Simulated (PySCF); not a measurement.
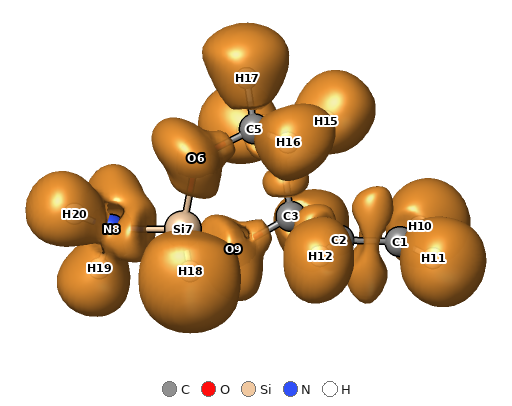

The picture shows: C₅H₁₁NO₂Si. Isosurface of the electron localisation function at 0.75 (orange), seen across its widest extent. Only the valence region is drawn (cores and ρ < 0.01 e/Å³ removed).

Geometry: GFN2-xTB.

Method: PBE0/pcSseg-1, SCF density, gas phase, non-relativistic (PySCF).

```yaml
atoms:
  - { symbol: C, position_ang: [-2.9285, 0.7330, -0.4966] }
  - { symbol: C, position_ang: [-1.6187, 0.8042, -0.3562] }
  - { symbol: C, position_ang: [-0.6636, -0.2773, -0.7791] }
  - { symbol: C, position_ang: [-0.4508, -1.2922, 0.3552] }
  - { symbol: C, position_ang: [0.1990, -0.6488, 1.5748] }
  - { symbol: O, position_ang: [1.4492, -0.0891, 1.2864] }
  - { symbol: Si, position_ang: [1.7133, 0.6710, -0.1322] }
  - { symbol: N, position_ang: [3.1896, 0.0603, -0.7648] }
  - { symbol: O, position_ang: [0.5580, 0.2643, -1.2064] }
  - { symbol: H, position_ang: [-3.4047, -0.1221, -0.9481] }
  - { symbol: H, position_ang: [-3.5798, 1.5228, -0.1642] }
  - { symbol: H, position_ang: [-1.1491, 1.6716, 0.0851] }
  - { symbol: H, position_ang: [-1.0799, -0.8103, -1.6458] }
  - { symbol: H, position_ang: [0.2134, -2.0749, -0.0161] }
  - { symbol: H, position_ang: [-1.4096, -1.7283, 0.6361] }
  - { symbol: H, position_ang: [-0.4619, 0.1275, 1.9816] }
  - { symbol: H, position_ang: [0.3614, -1.4034, 2.3528] }
  - { symbol: H, position_ang: [1.6389, 2.1147, 0.1175] }
  - { symbol: H, position_ang: [3.4183, 0.3328, -1.7057] }
  - { symbol: H, position_ang: [4.0003, 0.1549, -0.1773] }
```

Describe the localisation domains.

At this value the surface marks out four regions between bonded C–C atoms (shared pairs), nine regions around hydrogen nuclei, two regions on O in which the atom's valence shell and bonds are merged and one joined region spread over several atoms (H, N), in which their bonds and any lone pairs are merged.

Values along some short contacts:
C–C (1.32 Å): the ELF peaks at about 0.90 between the atoms: a short, multiple covalent bond. C–O (1.40 Å): the ELF peaks at about 0.90 between the atoms; a shared but strongly polarised pair.

Timing: the PBE0/pcSseg-1 NMR shielding run behind this (20 atoms in its input) needed 76 s on one thread of Intel Xeon Platinum 8259CL, with a peak memory of 1 GiB. The host was shared, so the time is rough.
